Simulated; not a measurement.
# Energy cuts through the bands of the MXene Sc₈C₄(OH)₈

The MXene sheet Sc₈C₄(OH)₈, relaxed in the plane (a = 3.304 Å in the plane for the 1 × 1 cell; the run's own cell, to which the k-points belong, is 2 × 2). On the left, the states along lines of the zone; on the right, cuts at fixed wave vector, each scaled to its own maximum. Computed with PBE (a plane-wave cutoff of 420 eV and 6 × 6 × 1 k-points). Zero is the highest filled state on the path.

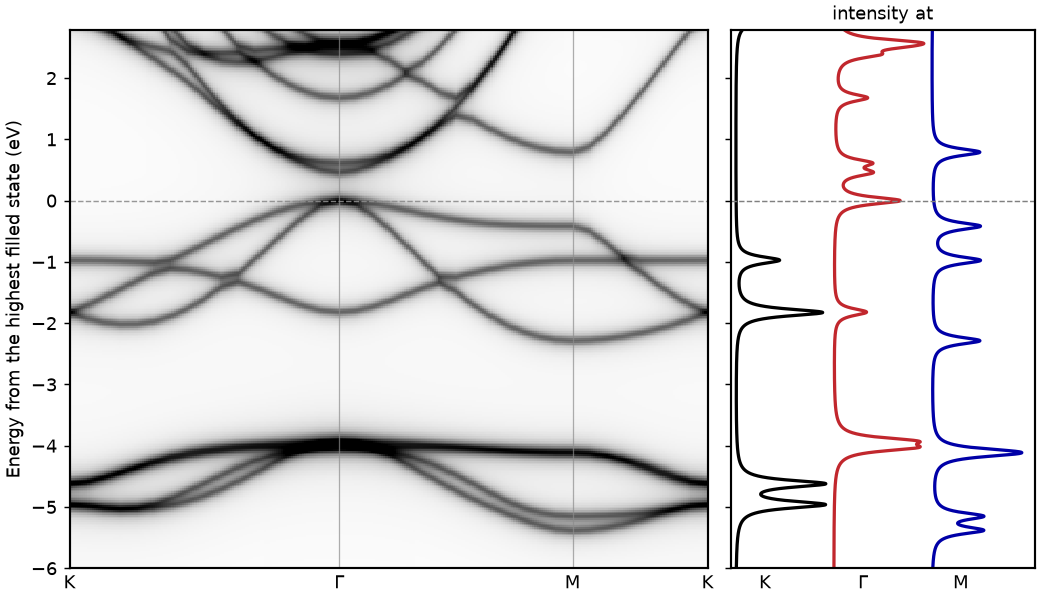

## Questions

1. At which energies does the curve at K peak, counting down from zero?
2. Is this a metal or does it have a gap?

## Answers

1. At −0.97, −1.82 and −4.62 eV (and deeper ones).
2. The gap on the path is 0.46 eV and direct, at Γ.

For this picture levels are drawn 140 meV wide (full width at half height), and joined by number between the computed points, so a crossing can look like a narrow gap; dark means much weight. No photoemission matrix elements are included. Photoemission itself sees only the part below zero. Gaps from this functional are too small as a rule. Spin–orbit coupling is left out.

Run time: 50 s on 4 threads of Arm Neoverse V2, shared host (SCF, states at listed k-points and DOS, PBE, Sc2H2CO2, 28 atoms, k-mesh 6×6×1, cutoff 420 eV).
